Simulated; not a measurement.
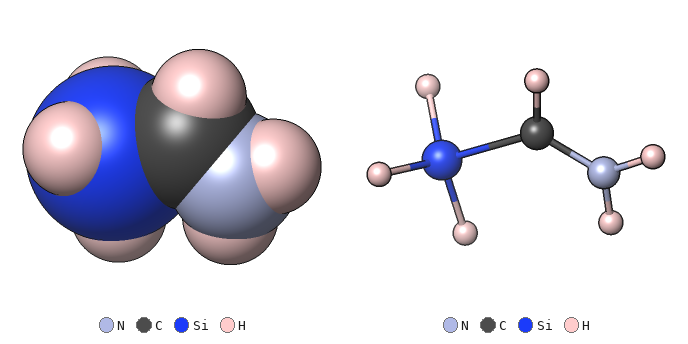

The picture comes from a calculation with the program.

The same structure drawn twice, from different directions.

The species has charge +1 and is a spin singlet.

Q: Give the formula.

A: CH₆NSi⁺, 9 atoms: 1 carbon, 6 hydrogen, 1 nitrogen and 1 silicon.

Q: Give the symmetry (Schoenflies symbol).

A: Cs.

The PBE0-D4/def2-TZVP relaxation behind this (9 atoms in its input) took 18 s (wall time) on 2 threads of Arm Neoverse V2. The host was shared, so the time is rough. The program was a development build.
